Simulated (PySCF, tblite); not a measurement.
# C5H14P+: a rotation path, then NMR shifts on frames, part 2 of 2

tblite 0.8.0 and PySCF 2.14.0. Atoms count from 0.

## (5) Shielding tensors: image 4, PBE0/pcSseg-1

What the job is given:

```
{"job": {"kind": "nmr", "xc": "PBE0", "basis": "pcSseg-1", "pop": false}, "charge": 1, "multiplicity": 1}
C      3.153200    -0.037300    -0.647000
C      2.089600    -0.671100     0.241200
C      0.958600     0.326200     0.587000
P     -0.647600    -0.220200    -0.043700
C     -2.073100     0.610000     0.708400
C     -3.390300     0.091300     0.129800
H      2.751500     0.223200    -1.622900
H      3.974300    -0.733400    -0.795000
H      3.556600     0.859600    -0.184200
H      1.680800    -1.551300    -0.266100
H      2.553600    -1.017900     1.164200
H      1.171400     1.311800     0.158000
H      0.854000     0.464900     1.668200
H     -0.688500    -0.081600    -1.412800
H     -0.778600    -1.576100     0.153700
H     -2.020200     0.424000     1.787500
H     -1.968600     1.689100     0.553500
H     -3.487200    -0.984300     0.268500
H     -4.224000     0.571200     0.636400
H     -3.470700     0.312700    -0.932100
```

With the program's defaults for keys left out, this is: GIAO PBE0/pcSseg-1 NMR shielding, non-relativistic, gas phase.

Output:

```text
coarse grid: 15736 points
cycle   1  E = -539.5581470868  dE =  6.269e-01  |g| = 4.332e-01  |ddm| = 3.668e+00
cycle   2  E = -539.5529866234  dE =  5.160e-03  |g| = 4.661e-01  |ddm| = 9.054e-01
cycle   3  E = -539.6092135371  dE = -5.623e-02  |g| = 3.014e-02  |ddm| = 4.488e-01
cycle   4  E = -539.6093993707  dE = -1.858e-04  |g| = 1.213e-02  |ddm| = 3.463e-02
cycle   5  E = -539.6094326026  dE = -3.323e-05  |g| = 3.378e-03  |ddm| = 1.290e-02
cycle   6  E = -539.6094352611  dE = -2.658e-06  |g| = 6.054e-04  |ddm| = 2.941e-03
final grid: 143176 points
cycle   7  E = -539.6460242899  dE = -3.638e-05  |g| = 9.123e-03  |ddm| = 2.555e-02
cycle   8  E = -539.6460178265  dE =  6.463e-06  |g| = 1.048e-02  |ddm| = 1.459e-02
cycle   9  E = -539.6460455284  dE = -2.770e-05  |g| = 2.899e-04  |ddm| = 8.009e-03
cycle  10  E = -539.6460455466  dE = -1.817e-08  |g| = 1.230e-04  |ddm| = 4.135e-04
cycle  11  E = -539.6460455502  dE = -3.558e-09  |g| = 2.963e-05  |ddm| = 1.187e-04
cycle  12  E = -539.6460455503  dE = -1.971e-10  |g| = 5.128e-06  |ddm| = 2.619e-05
converged SCF energy = -539.6460455503

GIAO shielding tensors (ppm)
atom      isotropic    diamagn.    paramagn.     s11        s22        s33       span
  0 C      168.737     245.425     -76.688    149.089    169.861    187.261     38.171
  1 C      165.124     249.874     -84.751    148.555    166.465    180.351     31.796
  2 C      167.771     259.156     -91.386    147.089    161.069    195.153     48.064
  3 P      350.685     972.472    -621.787    264.144    330.213    457.697    193.553
  4 C      170.270     258.022     -87.752    153.990    170.391    186.429     32.439
  5 C      176.582     245.160     -68.578    168.671    170.490    190.584     21.913
  6 H       30.459      29.595       0.864     25.922     29.414     36.041     10.119
  7 H       29.980      25.950       4.030     25.005     26.630     38.305     13.299
  8 H       30.318      27.882       2.435     26.035     28.275     36.642     10.607
  9 H       30.442      32.487      -2.045     24.762     31.484     35.080     10.317
 10 H       29.113      30.275      -1.162     23.423     28.183     35.732     12.309
 11 H       29.618      34.392      -4.774     24.499     29.683     34.672     10.173
 12 H       29.063      33.808      -4.745     23.260     28.867     35.062     11.803
 13 H       26.377      32.243      -5.866     21.948     25.606     31.576      9.628
 14 H       26.700      32.358      -5.658     22.030     26.077     31.993      9.963
 15 H       29.236      31.902      -2.666     23.747     28.570     35.391     11.644
 16 H       29.241      32.088      -2.847     23.731     28.498     35.494     11.763
 17 H       30.357      27.618       2.739     25.448     28.648     36.974     11.526
 18 H       29.389      24.690       4.699     24.152     26.168     37.847     13.695
 19 H       30.312      27.708       2.604     25.417     28.407     37.110     11.693
```

Wall time 30 s (1 thread of Intel Xeon Platinum 8259CL at 2.50GHz, shared host); peak memory 0.85 GiB.

Key values: δ C1 21.8, C2 19.2, C0 18.2, C4 16.7, H13 5.34, H14 5.02 ppm.

## (6) Shielding tensors: image 6, PBE0/pcSseg-1

What the job is given:

```
{"job": {"kind": "nmr", "xc": "PBE0", "basis": "pcSseg-1", "pop": false}, "charge": 1, "multiplicity": 1}
C      3.328400    -0.004600    -0.393100
C      2.023200    -0.682800     0.005700
C      0.936100     0.360700     0.332200
P     -0.711600    -0.270400    -0.068200
C     -2.083200     0.644200     0.684800
C     -3.437100     0.055400     0.287000
H      3.217100     0.529100    -1.333300
H      4.111300    -0.747300    -0.518800
H      3.649700     0.699300     0.369900
H      1.692000    -1.326200    -0.816400
H      2.187500    -1.318400     0.877200
H      1.090800     1.273000    -0.255500
H      0.957000     0.646300     1.388700
H     -0.864400    -0.293600    -1.436000
H     -0.804800    -1.594500     0.295300
H     -1.945100     0.603300     1.770900
H     -2.003700     1.693700     0.380900
H     -3.510800    -0.993100     0.569700
H     -4.229900     0.598000     0.796100
H     -3.607600     0.138300    -0.784300
```

With the program's defaults for keys left out, this is: GIAO PBE0/pcSseg-1 NMR shielding, non-relativistic, gas phase.

Output:

```text
coarse grid: 15736 points
cycle   1  E = -539.5608151644  dE =  6.301e-01  |g| = 4.347e-01  |ddm| = 3.670e+00
cycle   2  E = -539.5539551677  dE =  6.860e-03  |g| = 4.745e-01  |ddm| = 9.274e-01
cycle   3  E = -539.6122698286  dE = -5.831e-02  |g| = 3.018e-02  |ddm| = 4.606e-01
cycle   4  E = -539.6124568350  dE = -1.870e-04  |g| = 1.200e-02  |ddm| = 3.525e-02
cycle   5  E = -539.6124887909  dE = -3.196e-05  |g| = 3.634e-03  |ddm| = 1.294e-02
cycle   6  E = -539.6124919131  dE = -3.122e-06  |g| = 6.540e-04  |ddm| = 3.233e-03
final grid: 143176 points
cycle   7  E = -539.6489188729  dE = -3.504e-05  |g| = 9.196e-03  |ddm| = 2.529e-02
cycle   8  E = -539.6489119554  dE =  6.917e-06  |g| = 1.063e-02  |ddm| = 1.479e-02
cycle   9  E = -539.6489404706  dE = -2.852e-05  |g| = 3.049e-04  |ddm| = 8.162e-03
cycle  10  E = -539.6489404914  dE = -2.082e-08  |g| = 1.151e-04  |ddm| = 4.269e-04
cycle  11  E = -539.6489404945  dE = -3.113e-09  |g| = 2.938e-05  |ddm| = 1.180e-04
cycle  12  E = -539.6489404947  dE = -1.957e-10  |g| = 5.285e-06  |ddm| = 2.651e-05
converged SCF energy = -539.6489404947

GIAO shielding tensors (ppm)
atom      isotropic    diamagn.    paramagn.     s11        s22        s33       span
  0 C      168.984     244.289     -75.306    151.788    166.909    188.254     36.467
  1 C      164.520     250.088     -85.568    150.082    164.558    178.920     28.838
  2 C      167.373     260.174     -92.801    146.539    162.277    193.302     46.763
  3 P      355.394     972.616    -617.222    281.299    324.826    460.057    178.758
  4 C      170.544     257.943     -87.399    154.492    170.707    186.434     31.942
  5 C      176.561     244.898     -68.337    168.585    170.508    190.590     22.005
  6 H       30.429      28.474       1.954     25.925     28.785     36.577     10.653
  7 H       29.894      25.619       4.276     24.862     26.682     38.139     13.277
  8 H       30.285      27.543       2.742     25.869     28.414     36.572     10.703
  9 H       30.361      32.492      -2.131     24.450     31.597     35.037     10.587
 10 H       29.497      31.191      -1.693     24.176     28.780     35.536     11.360
 11 H       29.590      34.880      -5.290     24.159     29.957     34.654     10.495
 12 H       29.208      34.286      -5.078     23.924     28.825     34.876     10.952
 13 H       26.522      32.333      -5.811     22.150     25.462     31.955      9.805
 14 H       26.677      32.352      -5.675     22.003     26.149     31.881      9.878
 15 H       29.252      32.135      -2.883     23.706     28.588     35.462     11.756
 16 H       29.195      32.207      -3.012     23.686     28.502     35.396     11.710
 17 H       30.365      27.486       2.880     25.440     28.661     36.995     11.555
 18 H       29.389      24.631       4.758     24.139     26.188     37.841     13.702
 19 H       30.296      27.501       2.796     25.422     28.364     37.104     11.683
```

Wall time 31 s (1 thread of Intel Xeon Platinum 8259CL at 2.50GHz, shared host); peak memory 0.85 GiB.

This run: δ C1 22.4, C2 19.6, C0 17.9, C4 16.4, H13 5.19, H14 5.04 ppm.

## (7) Shielding tensors: image 8, PBE0/pcSseg-1

What the job is given:

```
{"job": {"kind": "nmr", "xc": "PBE0", "basis": "pcSseg-1", "pop": false}, "charge": 1, "multiplicity": 1}
C      3.382600    -0.011100    -0.197700
C      1.993100    -0.626400    -0.301200
C      0.928500     0.361200     0.199400
P     -0.730600    -0.342100     0.041200
C     -2.090300     0.716100     0.608100
C     -3.439700     0.037600     0.371900
H      3.457100     0.884400    -0.809300
H      4.128100    -0.721600    -0.542400
H      3.614600     0.251900     0.831100
H      1.790000    -0.892700    -1.341600
H      1.955300    -1.541700     0.294400
H      0.963100     1.292400    -0.377800
H      1.100400     0.615400     1.251300
H     -0.951300    -0.687300    -1.272900
H     -0.785300    -1.544100     0.710800
H     -1.937400     0.926600     1.671900
H     -2.030200     1.667500     0.068800
H     -3.508500    -0.904900     0.911500
H     -4.239900     0.684700     0.721500
H     -3.604600    -0.155500    -0.686100
```

With the program's defaults for keys left out, this is: GIAO PBE0/pcSseg-1 NMR shielding, non-relativistic, gas phase.

Output:

```text
coarse grid: 15736 points
cycle   1  E = -539.5629605686  dE =  6.335e-01  |g| = 4.355e-01  |ddm| = 3.675e+00
cycle   2  E = -539.5553957223  dE =  7.565e-03  |g| = 4.782e-01  |ddm| = 9.370e-01
cycle   3  E = -539.6145914483  dE = -5.920e-02  |g| = 3.023e-02  |ddm| = 4.653e-01
cycle   4  E = -539.6147792343  dE = -1.878e-04  |g| = 1.193e-02  |ddm| = 3.566e-02
cycle   5  E = -539.6148106715  dE = -3.144e-05  |g| = 3.750e-03  |ddm| = 1.314e-02
cycle   6  E = -539.6148140237  dE = -3.352e-06  |g| = 6.881e-04  |ddm| = 3.385e-03
final grid: 143176 points
cycle   7  E = -539.6516569193  dE = -3.815e-05  |g| = 9.317e-03  |ddm| = 2.650e-02
cycle   8  E = -539.6516498562  dE =  7.063e-06  |g| = 1.074e-02  |ddm| = 1.482e-02
cycle   9  E = -539.6516789373  dE = -2.908e-05  |g| = 3.172e-04  |ddm| = 8.276e-03
cycle  10  E = -539.6516789605  dE = -2.320e-08  |g| = 1.144e-04  |ddm| = 4.465e-04
cycle  11  E = -539.6516789636  dE = -3.080e-09  |g| = 2.860e-05  |ddm| = 1.167e-04
cycle  12  E = -539.6516789637  dE = -1.803e-10  |g| = 5.702e-06  |ddm| = 2.618e-05
converged SCF energy = -539.6516789637

GIAO shielding tensors (ppm)
atom      isotropic    diamagn.    paramagn.     s11        s22        s33       span
  0 C      169.274     243.340     -74.066    156.733    162.618    188.471     31.739
  1 C      163.448     249.988     -86.540    152.951    161.981    175.413     22.462
  2 C      164.587     260.978     -96.391    145.086    160.540    188.136     43.050
  3 P      353.712     972.527    -618.815    282.410    322.170    456.555    174.145
  4 C      170.887     257.602     -86.715    155.894    171.078    185.688     29.795
  5 C      176.351     245.129     -68.778    168.292    170.242    190.520     22.228
  6 H       30.317      27.728       2.589     25.836     28.445     36.669     10.833
  7 H       29.746      25.419       4.327     24.762     26.658     37.819     13.057
  8 H       30.316      27.552       2.764     25.833     28.459     36.656     10.823
  9 H       30.025      32.120      -2.095     24.435     30.311     35.329     10.893
 10 H       29.989      31.863      -1.874     24.430     30.148     35.388     10.958
 11 H       29.449      34.965      -5.516     24.149     29.578     34.621     10.472
 12 H       29.421      34.664      -5.243     24.158     29.463     34.641     10.483
 13 H       26.551      32.381      -5.830     22.024     25.800     31.830      9.806
 14 H       26.505      32.198      -5.694     22.012     25.679     31.822      9.810
 15 H       29.168      31.907      -2.739     23.676     28.336     35.492     11.816
 16 H       29.185      32.327      -3.142     23.637     28.447     35.473     11.835
 17 H       30.316      27.375       2.941     25.419     28.499     37.031     11.612
 18 H       29.365      24.651       4.714     24.115     26.149     37.832     13.717
 19 H       30.322      27.635       2.687     25.426     28.514     37.025     11.599
```

Wall time 31 s (1 thread of Intel Xeon Platinum 8259CL at 2.50GHz, shared host); peak memory 0.85 GiB.

In short: δ C1 23.5, C2 22.3, C0 17.7, C4 16.0, H14 5.21, H13 5.17 ppm.

## (8) Comparing the runs: NMR shifts

Shifts (ppm) of some atoms, chosen among heavy atoms and hydrogens apart, with basis size and wall time:

| frame | C2 | C1 | C0 | C4 | H10 | H6 | P3 | functions | time |
| --- | --- | --- | --- | --- | --- | --- | --- | --- | --- |
| image 0 | 23.9 | 22.4 | 16.8 | 15.4 | 2.49 | 0.66 | -37.6 | 179 | 31 s |
| image 2 | 22.9 | 23.8 | 17.4 | 16.3 | 2.64 | 0.99 | -32.9 | 179 | 30 s |
| image 4 | 19.2 | 21.8 | 18.2 | 16.7 | 2.60 | 1.26 | -32.3 | 179 | 30 s |
| image 6 | 19.6 | 22.4 | 17.9 | 16.4 | 2.22 | 1.29 | -37.0 | 179 | 31 s |
| image 8 | 22.3 | 23.5 | 17.7 | 16.0 | 1.73 | 1.40 | -35.3 | 179 | 31 s |

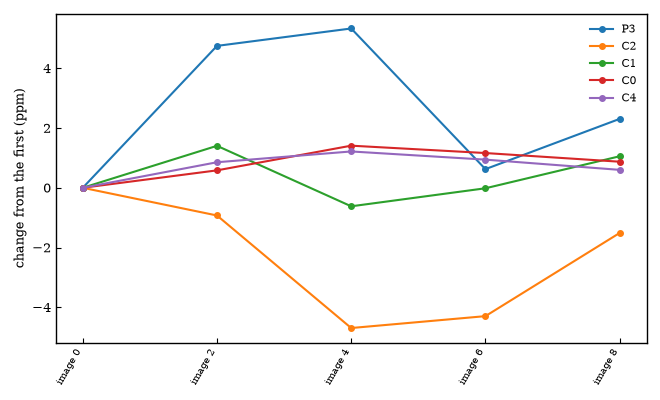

How five of the tabulated atoms move from run to run.

## (9) Outcome

What follows sums up all 2 parts.

| quantity | value |
| --- | --- |
| barrier | 0.147 eV (3.4 kcal/mol) at image 4 |
| end to end (GFN2-xTB) | 0.042 eV |
| ¹³C shifts against TMS (PBE0/pcSseg-1, image 0) | 23.9, 22.4, 16.8, 15.4, 11.0 ppm |
| ¹H shifts against TMS (PBE0/pcSseg-1, image 0) | 5.53, 5.06, 2.65, 2.59, 2.49, 2.46, 2.44, 2.38, 2.07, 1.82, 1.42, 1.40, 1.16, 0.66 ppm |
| ³¹P shifts against H3PO4 (PBE0/pcSseg-1, image 0) | -37.6 ppm |
| range of the shift of P3 | -37.6 to -32.3 ppm |

Along the band the dihedral turns by 124°, and the top (dihedral 118°) lies 3.4 kcal/mol above the start (GFN2-xTB, rough), so at room temperature this motion is fast. Ends this close can change order at a higher level. The top was not checked by a frequency run. Shifts at one fixed geometry are not the observed spectrum, which averages over the motion. In the first frame run (image 0): The widest tensor belongs to P3: span 147 ppm, with a paramagnetic part of -616 ppm. In ppm, P3 moves most: its shift spreads over 5.3 ppm, from -37.6 (image 0) to -32.3 (image 4).
